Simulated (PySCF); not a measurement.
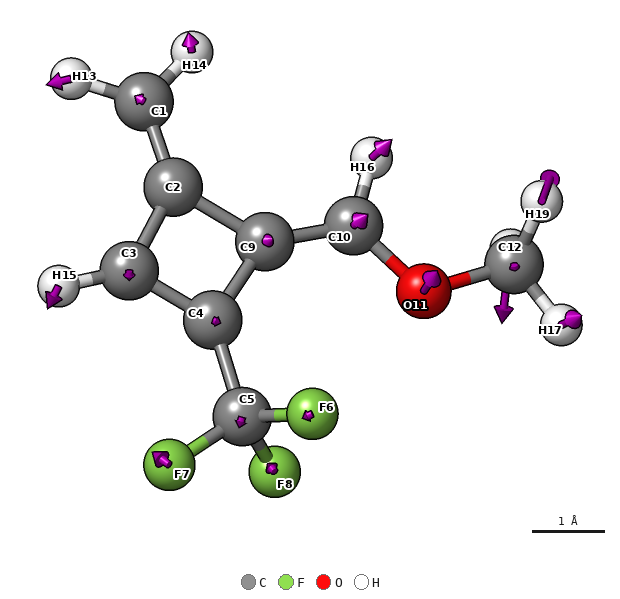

A relaxation of C8H7F3O. The starting structure is drawn; purple arrows show the displacements, magnified 10 times. The two geometries are superimposed by the best rigid fit.

Style: ball-and-stick. Shown at a tilt.

The start comes from GFN2-xTB.

These are results of PBE0-D3(BJ)/def2-SVP geometry optimisation, gas phase in PySCF, not measurements. 

Atoms of which element are displaced furthest, and by how much?

Answer. Hydrogen: up to 0.11 Å, against 0.06 Å for oxygen.

What happened in the run?

Answer. After 14 geometry steps the energy has fallen by 1.29 kcal/mol. The largest force component goes from 0.78 to 0.023 eV/Å. The atom that moves furthest after the best rigid fit is an H atom (0.11 Å). By element the largest moves are H 0.11 Å, O 0.06 Å, F 0.04 Å, C 0.04 Å. Among the contacts that change: C–H 1.071 → 1.090 Å, C–C 1.321 → 1.334 Å, C–F 1.345 → 1.335 Å, C–H 1.088 → 1.097 Å.

Run time: the PBE0-D3(BJ)/def2-SVP geometry optimisation behind this (19 atoms in its input) took 6.8 min of wall time on one thread (processor not recorded).
